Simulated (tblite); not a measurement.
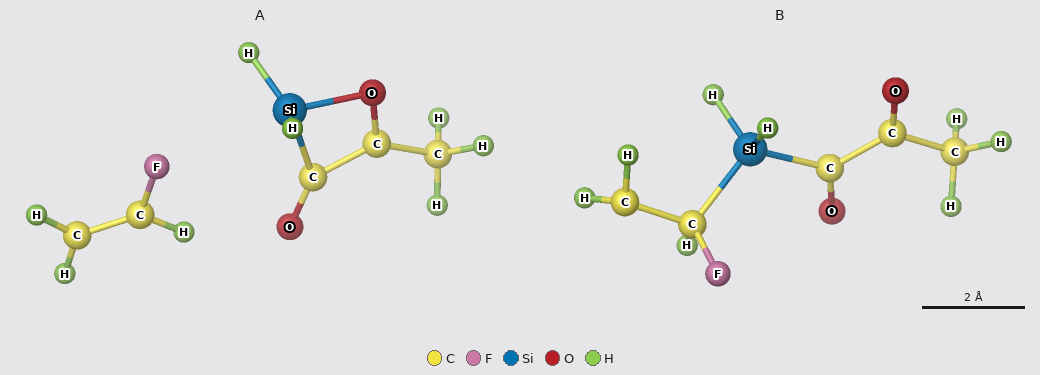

Two geometries of C₅H₈FO₂Si (multiplicity 2), drawn at one scale. One is the start of a relaxation, the other its converged end. Style: ball-and-stick. Shown from a free direction.

Method: tblite 0.8.0, GFN2-xTB geometry optimisation, gas phase. 

**Which geometry has the lower energy?**

Structure A is the relaxed one. The energy falls by 58.0 kcal/mol in 282 geometry steps. The largest move after the best rigid fit is that of the F atom, 2.27 Å. By element the largest moves are F 2.27 Å, H 1.95 Å, Si 1.55 Å, C 1.06 Å, O 0.77 Å. Near-neighbour distances that change, for instance: C–Si 2.732 → 4.922 Å, C–Si 1.868 → 3.650 Å, O–Si 3.119 → 1.742 Å, C–Si 2.862 → 2.314 Å. New bonds form: O–Si (3.12 → 1.74 Å). Bonds break: C–Si (1.87 → 3.65 Å). Among the angles between lasting bonds that change: Si–C–C 119.9° → 85.7°, Si–C–O 121.3° → 142.0°, C–C–O 123.5° → 104.9°. Cost: 7.8 s on 1 thread of AMD EPYC (shared host).
